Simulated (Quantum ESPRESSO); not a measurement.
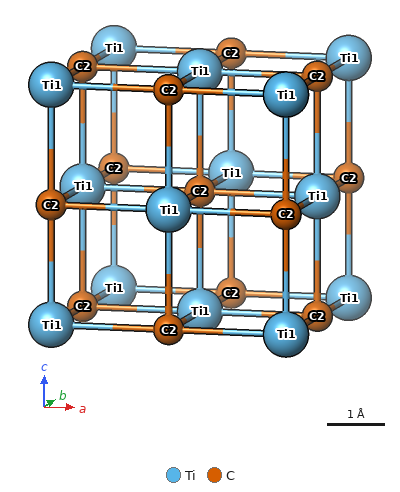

Figure 1. The structure as given in the input (ball-and-stick view of the cell 4 times as large as that of the calculation, set on its symmetry axes, seen slightly off an axis; atoms are numbered from 1 in the order of the input). Near neighbours in the crystal (not all of them lie inside the picture): Ti has 6 C at 2.17 Å; C has 6 Ti at 2.17 Å.

## TiC: relaxation of cell and atoms (part 1 of 2)

System: TiC (2 atoms in the cell).
Method: Kohn-Sham DFT of a periodic cell, LDA, SSSP 1.3 efficiency PBE, no spin polarisation (Quantum ESPRESSO 7.5).

The structure was built on a prototype by a generator; it need not be a known phase.

## Input file
```
&CONTROL
  calculation = 'vc-relax'
  prefix = 'pwscf'
  outdir = './tmp'
  pseudo_dir = './pseudo'
  tprnfor = .true.
  tstress = .true.
  disk_io = 'low'
  nstep = 40
  forc_conv_thr = 0.0004
  etot_conv_thr = 1d-05
/
&SYSTEM
  ibrav = 0
  nat = 2
  ntyp = 2
  ecutwfc = 55
  ecutrho = 440
  nbnd = 14
  input_dft = 'pz'
  occupations = 'smearing'
  smearing = 'mv'
  degauss = 0.00734986
/
&ELECTRONS
  conv_thr = 4d-10
  electron_maxstep = 120
  mixing_beta = 0.5
/
&IONS
  ion_dynamics = 'bfgs'
/
&CELL
  cell_dynamics = 'bfgs'
  press = 0
  press_conv_thr = 0.3
/
ATOMIC_SPECIES
Ti    47.8670 ti_pbe_v1.4.uspp.F.UPF
C     12.0110 C.pbe-n-kjpaw_psl.1.0.0.UPF
CELL_PARAMETERS angstrom
   0.0000000000    2.1650000000    2.1650000000
   2.1650000000    0.0000000000    2.1650000000
   2.1650000000    2.1650000000    0.0000000000
ATOMIC_POSITIONS crystal
Ti     0.0000000000    0.0000000000    0.0000000000
C      0.5000000000    0.5000000000    0.5000000000
K_POINTS automatic
16 16 16 0 0 0
```

Run on 4 threads of AMD EPYC (Zen 3), 192 GiB of memory available, shared host.

Command:
```bash
OMP_NUM_THREADS=1 mpirun -n 4 pw.x -nk 4 -in pw.in > pw.out
```

## Log
```
This program is part of the open-source Quantum ESPRESSO suite
     for quantum simulation of materials; please cite
         "P. Giannozzi et al., J. Phys.:Condens. Matter 21 395502 (2009);
         "P. Giannozzi et al., J. Phys.:Condens. Matter 29 465901 (2017);
         "P. Giannozzi et al., J. Chem. Phys. 152 154105 (2020);
          URL
     in publications or presentations arising from this work. More details at

     file C.pbe-n-kjpaw_psl.1.0.0.UPF: wavefunction(s)  2S 2P renormalized

     IMPORTANT: XC functional enforced from input :
     Exchange-correlation= PZ
                           (   1   1   0   0   0   0   0)
     Any further DFT definition will be discarded
     Please, verify this is what you really want

     Message from routine setup:
     using ibrav=0 with symmetry is DISCOURAGED, use correct ibrav instead

     K-points division:     npool     =       4
     Subspace diagonalization in iterative solution of the eigenvalue problem:
     a serial algorithm will be used

     G-vector sticks info
     --------------------
     sticks:   dense  smooth     PW     G-vecs:    dense   smooth      PW
     Sum        1027     511    163                21331     7631    1411

     Using Slab Decomposition

     bravais-lattice index     =            0
     lattice parameter (alat)  =       5.7859  a.u.
     unit-cell volume          =     136.9621 (a.u.)^3
     number of atoms/cell      =            2
     number of atomic types    =            2
     number of electrons       =        16.00
     number of Kohn-Sham states=           14
     kinetic-energy cutoff     =      55.0000  Ry
     charge density cutoff     =     440.0000  Ry
     scf convergence threshold =      4.0E-10
     mixing beta               =       0.5000
     number of iterations used =            8  plain     mixing
     energy convergence thresh.=      1.0E-05
     force convergence thresh. =      4.0E-04
     press convergence thresh. =      3.0E-01
     Exchange-correlation= PZ
                           (   1   1   0   0   0   0   0)
     nstep                     =           40

     celldm(1)=   5.785911  celldm(2)=   0.000000  celldm(3)=   0.000000
     celldm(4)=   0.000000  celldm(5)=   0.000000  celldm(6)=   0.000000

     crystal axes: (cart. coord. in units of alat)
               a(1) = (   0.000000   0.707107   0.707107 )
               a(2) = (   0.707107   0.000000   0.707107 )
               a(3) = (   0.707107   0.707107   0.000000 )

     reciprocal axes: (cart. coord. in units 2 pi/alat)
               b(1) = ( -0.707107  0.707107  0.707107 )
               b(2) = (  0.707107 -0.707107  0.707107 )
               b(3) = (  0.707107  0.707107 -0.707107 )

     PseudoPot. # 1 for Ti read from file:
     ti_pbe_v1.4.uspp.F.UPF
     Pseudo is Ultrasoft + core correction, Zval = 12.0
     Generated by new atomic code, or converted to UPF format
     Using radial grid of  851 points,  6 beta functions with:
                l(1) =   0
                l(2) =   0
                l(3) =   1
                l(4) =   1
                l(5) =   2
                l(6) =   2
     Q(r) pseudized with  6 coefficients,  rinner =    1.000   1.000   1.000
                                                       1.000   1.000

     PseudoPot. # 2 for C  read from file:
     C.pbe-n-kjpaw_psl.1.0.0.UPF
     Pseudo is Projector augmented-wave + core cor, Zval =  4.0
     Generated using "atomic" code by A. Dal Corso  v.5.1
     Shape of augmentation charge: PSQ
     Using radial grid of 1073 points,  4 beta functions with:
                l(1) =   0
                l(2) =   0
                l(3) =   1
                l(4) =   1
     Q(r) pseudized with 0 coefficients

     atomic species   valence    mass     pseudopotential
     Ti               12.00    47.86700     Ti( 1.00)
     C                 4.00    12.01100     C ( 1.00)

     48 Sym. Ops., with inversion, found

   Cartesian axes

     site n.     atom                  positions (alat units)
         1        Ti     tau(   1) = (   0.0000000   0.0000000   0.0000000  )
         2        C      tau(   2) = (   0.7071068   0.7071068   0.7071068  )

     number of k points=   145  Marzari-Vanderbilt smearing, width (Ry)=  0.0073

     Number of k-points >= 100: set verbosity='high' to print them.

     Dense  grid:    21331 G-vectors     FFT dimensions: (  40,  40,  40)

     Smooth grid:     7631 G-vectors     FFT dimensions: (  27,  27,  27)

     Check: negative core charge=   -0.000005

     Initial potential from superposition of free atoms

     starting charge      14.9999, renormalised to      16.0000

     negative rho (up, down):  1.221E-03 0.000E+00
     Starting wfcs are   14 randomized atomic wfcs
     Checking if some PAW data can be deallocated...

     Self-consistent Calculation

     iteration #  1     ecut=    55.00 Ry     beta= 0.50
     Davidson diagonalization with overlap
     ethr =  1.00E-02,  avg # of iterations =  3.9

     negative rho (up, down):  2.140E-03 0.000E+00

     total energy              =    -136.54248455 Ry
     estimated scf accuracy    <       1.11363181 Ry

     iteration #  2     ecut=    55.00 Ry     beta= 0.50
     Davidson diagonalization with overlap
     ethr =  6.96E-03,  avg # of iterations =  2.1

     negative rho (up, down):  8.840E-04 0.000E+00

     total energy              =    -136.74054795 Ry
     estimated scf accuracy    <       1.47597949 Ry

     iteration #  3     ecut=    55.00 Ry     beta= 0.50
     Davidson diagonalization with overlap
     ethr =  6.96E-03,  avg # of iterations =  1.1

     negative rho (up, down):  8.369E-04 0.000E+00

     total energy              =    -136.99286487 Ry
     estimated scf accuracy    <       0.02683377 Ry

     iteration #  4     ecut=    55.00 Ry     beta= 0.50
     Davidson diagonalization with overlap
     ethr =  1.68E-04,  avg # of iterations =  2.2

     negative rho (up, down):  7.007E-04 0.000E+00

     total energy              =    -137.00053186 Ry
     estimated scf accuracy    <       0.00083254 Ry

     iteration #  5     ecut=    55.00 Ry     beta= 0.50
     Davidson diagonalization with overlap
     ethr =  5.20E-06,  avg # of iterations =  3.0

     negative rho (up, down):  5.824E-04 0.000E+00

     total energy              =    -137.00053230 Ry
     estimated scf accuracy    <       0.00014756 Ry

     iteration #  6     ecut=    55.00 Ry     beta= 0.50
     Davidson diagonalization with overlap
     ethr =  9.22E-07,  avg # of iterations =  2.0

     negative rho (up, down):  5.808E-04 0.000E+00

     total energy              =    -137.00054794 Ry
     estimated scf accuracy    <       0.00000858 Ry

     iteration #  7     ecut=    55.00 Ry     beta= 0.50
     Davidson diagonalization with overlap
     ethr =  5.36E-08,  avg # of iterations =  1.3

     negative rho (up, down):  5.781E-04 0.000E+00

     total energy              =    -137.00054793 Ry
     estimated scf accuracy    <       0.00000202 Ry

     iteration #  8     ecut=    55.00 Ry     beta= 0.50
     Davidson diagonalization with overlap
     ethr =  1.26E-08,  avg # of iterations =  1.5

     negative rho (up, down):  5.775E-04 0.000E+00

     total energy              =    -137.00054819 Ry
     estimated scf accuracy    <       0.00000006 Ry

     iteration #  9     ecut=    55.00 Ry     beta= 0.50
     Davidson diagonalization with overlap
     ethr =  3.45E-10,  avg # of iterations =  2.0

     negative rho (up, down):  5.774E-04 0.000E+00

     total energy              =    -137.00054820 Ry
     estimated scf accuracy    <          5.6E-09 Ry

     iteration # 10     ecut=    55.00 Ry     beta= 0.50
     Davidson diagonalization with overlap
     ethr =  3.50E-11,  avg # of iterations =  1.3

     negative rho (up, down):  5.773E-04 0.000E+00

     total energy              =    -137.00054820 Ry
     estimated scf accuracy    <          1.3E-09 Ry

     iteration # 11     ecut=    55.00 Ry     beta= 0.50
     Davidson diagonalization with overlap
     ethr =  8.15E-12,  avg # of iterations =  1.0

     negative rho (up, down):  5.773E-04 0.000E+00

     total energy              =    -137.00054820 Ry
     estimated scf accuracy    <          4.6E-10 Ry

     iteration # 12     ecut=    55.00 Ry     beta= 0.50
     Davidson diagonalization with overlap
     ethr =  2.85E-12,  avg # of iterations =  1.2

     negative rho (up, down):  5.773E-04 0.000E+00

     End of self-consistent calculation

     Number of k-points >= 100: set verbosity='high' to print the bands.

     the Fermi energy is    14.4841 ev

!    total energy              =    -137.00054820 Ry
     estimated scf accuracy    <          1.3E-10 Ry
     smearing contrib. (-TS)   =      -0.00004165 Ry
     internal energy E=F+TS    =    -137.00050655 Ry

     The total energy is F=E-TS. E is the sum of the following terms:
     one-electron contribution =     -29.18674335 Ry
     hartree contribution      =      22.62862414 Ry
     xc contribution           =     -22.35032663 Ry
     ewald contribution        =    -102.43701099 Ry
     one-center paw contrib.   =      -5.65504971 Ry

     convergence has been achieved in  12 iterations

     negative rho (up, down):  5.773E-04 0.000E+00

     Forces acting on atoms (cartesian axes, Ry/au):

     atom    1 type  1   force =     0.00000000   -0.00000000   -0.00000000
     atom    2 type  2   force =    -0.00000000   -0.00000000   -0.00000000

     Total force =     0.000000     Total SCF correction =     0.000000

     Computing stress (Cartesian axis) and pressure

     negative rho (up, down):  5.773E-04 0.000E+00
          total   stress  (Ry/bohr**3)                   (kbar)     P=     -116.95
  -0.00079502   0.00000000   0.00000000         -116.95        0.00        0.00
   0.00000000  -0.00079502  -0.00000000            0.00     -116.95       -0.00
   0.00000000  -0.00000000  -0.00079502            0.00       -0.00     -116.95

     BFGS Geometry Optimization
     Energy error            =      6.6E-03 Ry
     Gradient error          =      2.3E-32 Ry/Bohr
     Cell gradient error     =      1.2E+02 kbar

     number of scf cycles    =   1
     number of bfgs steps    =   0

     enthalpy           new  =    -137.0005481980 Ry

     new trust radius        =       0.0465209659 bohr
     new conv_thr            =       0.0000000004 Ry

     new unit-cell volume =    128.95673 a.u.^3 (    19.10942 Ang^3 )
     density =      5.20318 g/cm^3

CELL_PARAMETERS (angstrom)
   0.000000000   2.121969491   2.121969491
   2.121969491   0.000000000   2.121969491
   2.121969491   2.121969491   0.000000000

ATOMIC_POSITIONS (crystal)
Ti              -0.0000000000        0.0000000000        0.0000000000
C                0.5000000000        0.5000000000        0.5000000000

     NEW-OLD atomic charge density approx. for the potential
     New effective cutoffs (rho, wfc):  456.66   57.25

     Check: negative core charge=   -0.000006

     negative rho (up, down):  6.699E-04 0.000E+00

     Self-consistent Calculation

     iteration #  1     ecut=    55.00 Ry     beta= 0.50
     Davidson diagonalization with overlap
     ethr =  1.00E-06,  avg # of iterations =  5.3

     negative rho (up, down):  7.307E-04 0.000E+00

     total energy              =    -137.00245999 Ry
     estimated scf accuracy    <       0.00067395 Ry

     iteration #  2     ecut=    55.00 Ry     beta= 0.50
     Davidson diagonalization with overlap
     ethr =  4.21E-06,  avg # of iterations =  2.0

     negative rho (up, down):  7.121E-04 0.000E+00

     total energy              =    -137.00259650 Ry
     estimated scf accuracy    <       0.00097589 Ry

     iteration #  3     ecut=    55.00 Ry     beta= 0.50
     Davidson diagonalization with overlap
     ethr =  4.21E-06,  avg # of iterations =  1.0

     negative rho (up, down):  7.256E-04 0.000E+00

     total energy              =    -137.00274790 Ry
     estimated scf accuracy    <       0.00000244 Ry

     iteration #  4     ecut=    55.00 Ry     beta= 0.50
     Davidson diagonalization with overlap
     ethr =  1.53E-08,  avg # of iterations =  2.4

     negative rho (up, down):  7.322E-04 0.000E+00

     total energy              =    -137.00274945 Ry
     estimated scf accuracy    <       0.00000036 Ry

     iteration #  5     ecut=    55.00 Ry     beta= 0.50
     Davidson diagonalization with overlap
     ethr =  2.26E-09,  avg # of iterations =  1.0

     negative rho (up, down):  7.322E-04 0.000E+00

     total energy              =    -137.00274948 Ry
     estimated scf accuracy    <          8.2E-09 Ry

     iteration #  6     ecut=    55.00 Ry     beta= 0.50
     Davidson diagonalization with overlap
     ethr =  5.11E-11,  avg # of iterations =  1.8

     negative rho (up, down):  7.322E-04 0.000E+00

     End of self-consistent calculation

     Number of k-points >= 100: set verbosity='high' to print the bands.

     the Fermi energy is    15.5464 ev

!    total energy              =    -137.00274948 Ry
     estimated scf accuracy    <          1.1E-10 Ry
     smearing contrib. (-TS)   =      -0.00003672 Ry
     internal energy E=F+TS    =    -137.00271276 Ry

     The total energy is F=E-TS. E is the sum of the following terms:
     one-electron contribution =     -26.22501629 Ry
     hartree contribution      =      21.85517040 Ry
     xc contribution           =     -22.46187701 Ry
     ewald contribution        =    -104.51428717 Ry
     one-center paw contrib.   =      -5.65670268 Ry

     convergence has been achieved in   6 iterations

     negative rho (up, down):  7.322E-04 0.000E+00

     Forces acting on atoms (cartesian axes, Ry/au):

     atom    1 type  1   force =     0.00000000    0.00000000   -0.00000000
     atom    2 type  2   force =    -0.00000000   -0.00000000    0.00000000

     Total force =     0.000000     Total SCF correction =     0.000000

     Computing stress (Cartesian axis) and pressure

     negative rho (up, down):  7.322E-04 0.000E+00
          total   stress  (Ry/bohr**3)                   (kbar)     P=       43.65
   0.00029671   0.00000000   0.00000000           43.65        0.00        0.00
   0.00000000   0.00029671  -0.00000000            0.00       43.65       -0.00
   0.00000000  -0.00000000   0.00029671            0.00       -0.00       43.65

     Energy error            =      2.2E-03 Ry
     Gradient error          =      4.1E-32 Ry/Bohr
     Cell gradient error     =      4.4E+01 kbar

     number of scf cycles    =   2
     number of bfgs steps    =   1

     enthalpy           old  =    -137.0005481980 Ry
     enthalpy           new  =    -137.0027494799 Ry

     CASE: enthalpy          _new < enthalpy          _old

     new trust radius        =       0.0121545348 bohr
     new conv_thr            =            4.0E-12 Ry

     new unit-cell volume =    131.03821 a.u.^3 (    19.41786 Ang^3 )
     density =      5.12053 g/cm^3

CELL_PARAMETERS (angstrom)
   0.000000000   2.133325494   2.133325494
   2.133325494   0.000000000   2.133325494
   2.133325494   2.133325494   0.000000000

ATOMIC_POSITIONS (crystal)
Ti              -0.0000000000        0.0000000000        0.0000000000
C                0.5000000000        0.5000000000        0.5000000000

     NEW-OLD atomic charge density approx. for the potential
     New effective cutoffs (rho, wfc):  451.82   56.64

     Check: negative core charge=   -0.000006

     negative rho (up, down):  7.100E-04 0.000E+00

     Self-consistent Calculation

     iteration #  1     ecut=    55.00 Ry     beta= 0.50
     Davidson diagonalization with overlap
     ethr =  1.00E-06,  avg # of iterations =  3.2

     negative rho (up, down):  6.936E-04 0.000E+00

     total energy              =    -137.00301720 Ry
     estimated scf accuracy    <       0.00004648 Ry

     iteration #  2     ecut=    55.00 Ry     beta= 0.50
     Davidson diagonalization with overlap
     ethr =  2.91E-07,  avg # of iterations =  2.0

     negative rho (up, down):  6.988E-04 0.000E+00

     total energy              =    -137.00302433 Ry
     estimated scf accuracy    <       0.00006949 Ry

     iteration #  3     ecut=    55.00 Ry     beta= 0.50
     Davidson diagonalization with overlap
     ethr =  2.91E-07,  avg # of iterations =  1.1

     negative rho (up, down):  6.956E-04 0.000E+00

     total energy              =    -137.00303717 Ry
     estimated scf accuracy    <       0.00000018 Ry

     iteration #  4     ecut=    55.00 Ry     beta= 0.50
     Davidson diagonalization with overlap
     ethr =  1.10E-09,  avg # of iterations =  2.3

     negative rho (up, down):  6.941E-04 0.000E+00

     total energy              =    -137.00303720 Ry
     estimated scf accuracy    <       0.00000002 Ry

     iteration #  5     ecut=    55.00 Ry     beta= 0.50
     Davidson diagonalization with overlap
     ethr =  1.38E-10,  avg # of iterations =  1.0

     negative rho (up, down):  6.941E-04 0.000E+00

     total energy              =    -137.00303721 Ry
     estimated scf accuracy    <          8.9E-10 Ry

     iteration #  6     ecut=    55.00 Ry     beta= 0.50
     Davidson diagonalization with overlap
     ethr =  5.59E-12,  avg # of iterations =  1.8

     negative rho (up, down):  6.941E-04 0.000E+00

     total energy              =    -137.00303721 Ry
     estimated scf accuracy    <          1.0E-11 Ry

     iteration #  7     ecut=    55.00 Ry     beta= 0.50
     Davidson diagonalization with overlap
     ethr =  1.00E-13,  avg # of iterations =  2.0

     negative rho (up, down):  6.941E-04 0.000E+00

     End of self-consistent calculation

     Number of k-points >= 100: set verbosity='high' to print the bands.

     the Fermi energy is    15.2589 ev

!    total energy              =    -137.00303721 Ry
     estimated scf accuracy    <          7.6E-13 Ry
     smearing contrib. (-TS)   =      -0.00003941 Ry
     internal energy E=F+TS    =    -137.00299780 Ry
```

Cost: the LDA cell relaxation behind this (2 atoms in its input) took 68 s on 4 MPI ranks of AMD EPYC 7R43 (Zen 3). The machine was shared with other jobs.
